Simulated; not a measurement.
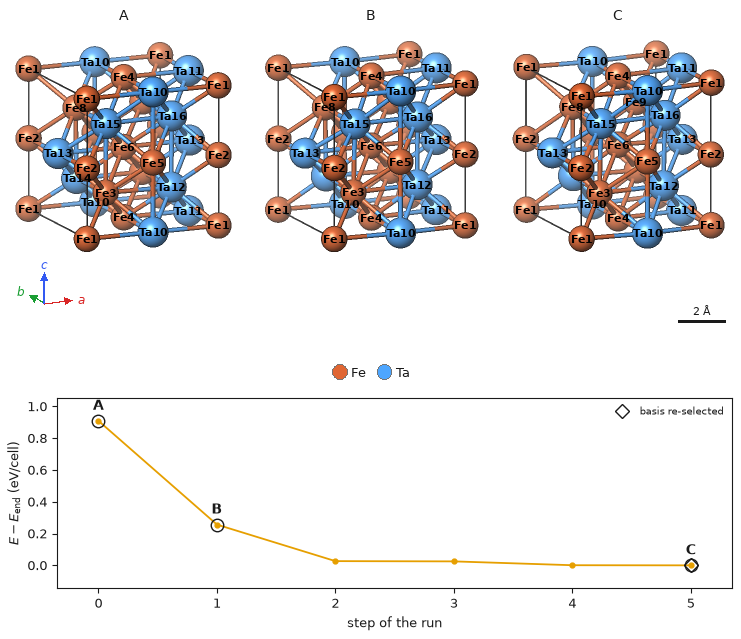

Frames of a relaxation of crystalline Ta$_{7}$Fe$_{9}$ (a generated structure, set up in P1) (coarse preliminary run), marked on the history of the run. The picture is a ball-and-stick view of the cell of the calculation, seen slightly off an axis.

Case: elements placed on the bcc lattice at random.

All numbers below come from an electronic-structure code, DFT PBE, scalar-relativistic, plane waves, PAW. Settings: plane-wave cutoff 420 eV; k-point mesh 2 × 2 × 2; occupations gaussian; smearing width 0.1 eV; mesh shifted by (0.5, 0.5, 0.5); collinear spin; cell and atoms relaxed; force threshold 0.04 eV/Å; at most 50 steps.

> Describe the path.

Over 4 accepted moves (5 points after the start) the energy falls by 0.909 eV per cell of the calculation. Largest force component: 2.2 eV/Å at the start, 0.032 eV/Å at the end. The pressure goes from 0.59 to 0.00 GPa. At 1 point the geometry stayed and the basis and grid were re-selected for the new cell (energy shift of 0.8 meV per cell of the calculation at most each time). The largest move relative to the cell is that of a Ta atom, 0.16 Å roughly along −b. By element the largest moves are Ta 0.16 Å, Fe 0.10 Å. The volume changes by −0.4 %, with a 6.133 → 6.095 Å (−0.6 %), b 6.133 → 6.033 Å (−1.6 %), c 6.133 → 6.252 Å (+1.9 %), α 90.0° → 90.7°, β 90.0° → 90.3°, γ 90.0° → 88.1°. Among the contacts that change: Ta–Ta 2.617 → 2.836 Å, Fe–Ta 3.121 → 2.903 Å, Fe–Ta 3.028 → 3.205 Å, Ta–Ta 2.610 → 2.780 Å. The space group stays P1 (No. 1). From step 0 to 1: a Ta atom moves most (0.20 Å), volume +0.1 %, energy −0.653 eV per cell of the calculation. From step 1 to 5: a Ta atom moves most (0.08 Å), volume −0.5 %, energy −0.256 eV per cell of the calculation.

| step | E − E(0), meV/atom | largest force component, eV/Å | pressure, GPa | volume, Å³/atom | note |
| --- | --- | --- | --- | --- | --- |
| 0 | 0.00 | 2.2314 | 0.59 | 14.419 |  |
| 1 | -40.79 | 0.9750 | -0.76 | 14.435 |  |
| 2 | -55.15 | 0.2143 | -0.05 | 14.366 |  |
| 3 | -55.25 | 0.1745 | 0.07 | 14.352 |  |
| 4 | -56.76 | 0.0316 | -0.01 | 14.358 |  |
| 5 | -56.81 | 0.0316 | 0.00 | 14.358 | same geometry, new basis |

Limits of the set-up: the k-point mesh is coarse for a cell with partly filled bands.

The PBE cell relaxation behind this (16 atoms in its input) took 3.5 min (wall time) on 4 threads of Intel Xeon at 2.5 GHz (Skylake/Cascade Lake), with a peak memory of 1.1 GiB. Launch command: `dft run input.yaml --threads 4 --pin off --max-ram 9216MiB --backend cpu --events-out ev --progress --plain --runs-dir out`. The host was shared with other jobs. The program was a development build.
